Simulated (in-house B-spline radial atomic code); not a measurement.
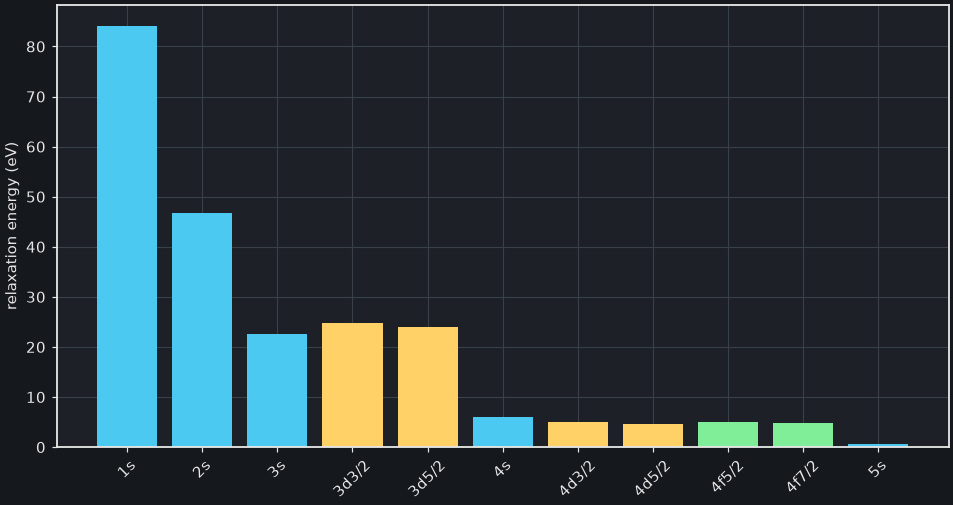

Pb¹⁹⁺ (Z = 82, 63 electrons) in the configuration [Kr] 4d10 4f14 5s2 5p1 (open shells shared over both j by 2j + 1). Method: Dirac-Hartree-Fock, average of configuration, Fermi nucleus, basis-set limit; computed with an in-house B-spline radial code. One electron is taken from each of the shells shown in turn, and the ion is relaxed; bars are coloured by l. The plot shows the relaxation energy, Koopmans' value −ε less the difference of self-consistent energies.

**Read the relaxation energies.**

Among the shells shown the largest bar is that of 1s. 1s: −ε = 89.05 keV, relaxed 88.96 keV, relaxation 84.2 eV; 2s: −ε = 16.44 keV, relaxed 16.39 keV, relaxation 46.7 eV; 3s: −ε = 4344 eV, relaxed 4322 eV, relaxation 22.6 eV; 3d3/2: −ε = 3068 eV, relaxed 3044 eV, relaxation 24.7 eV; 3d5/2: −ε = 2963 eV, relaxed 2940 eV, relaxation 23.9 eV; 4s: −ε = 1347 eV, relaxed 1341 eV, relaxation 5.91 eV; 4d3/2: −ε = 880.9 eV, relaxed 875.9 eV, relaxation 5.00 eV; 4d5/2: −ε = 857.3 eV, relaxed 852.7 eV, relaxation 4.67 eV.

Run times: 12 timed runs behind this took 0.79 to 1 s of wall time each (median 0.85 s), on one thread (processor not recorded).
